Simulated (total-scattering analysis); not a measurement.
# Which pairs make the peaks of G(r)? The case of amorphous GaN

600 atoms of amorphous GaN at 300 K were simulated by classical molecular dynamics, Stillinger-Weber Ga-N potential (Bere and Serra, Philos. Mag. 86, 2159 (2006)). The density is 5.97 g/cm³, the mean pressure 5.0 GPa. All curves are averages over 8.0 ps. How it was made: 600 atoms placed at random at 5.4 g/cm³, melted at 5000 K for 8 ps, cooled at 100 K/ps. So fast a quench leaves no time for crystals.

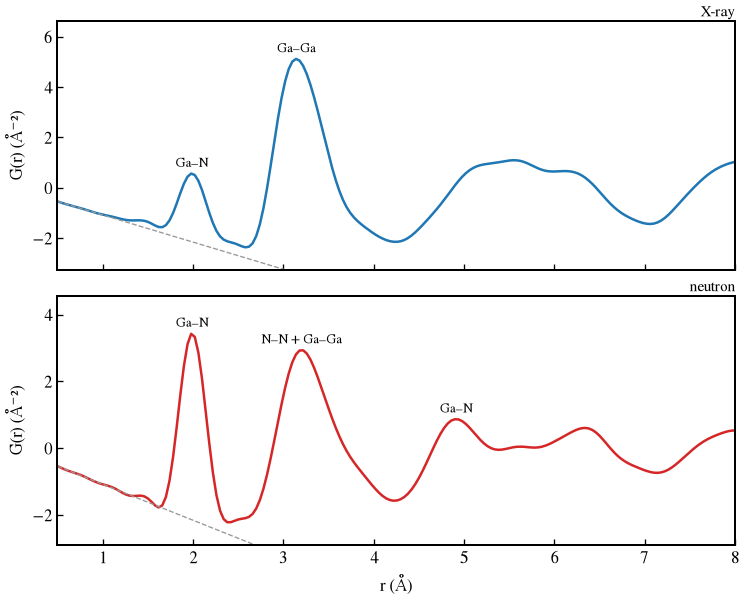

In the X-ray curve the peak at 1.99 Å comes mainly from Ga–N pairs and that at 3.14 Å from Ga–Ga pairs. In the neutron curve the peak at 1.99 Å comes mainly from Ga–N pairs, that at 3.20 Å from N–N and Ga–Ga pairs together and that at 4.91 Å from Ga–N pairs. X-rays bring out Ga–Ga (67 % of their weight at Q = 0, 19 % for neutrons), neutrons N–N (32 % against 3 %). The dashed line is −4πρ₀r, with 0.0858 atoms per Å³; G(r) runs along it at small r, where there are no pairs. The curves include the broadening of a measurement up to Q = 18 Å⁻¹ with a Lorch window.

Measured cost: 77 s on 1 thread of Arm Neoverse V2, shared host (LAMMPS, dynamics of 69179 steps in all, GaN, 600 atoms).
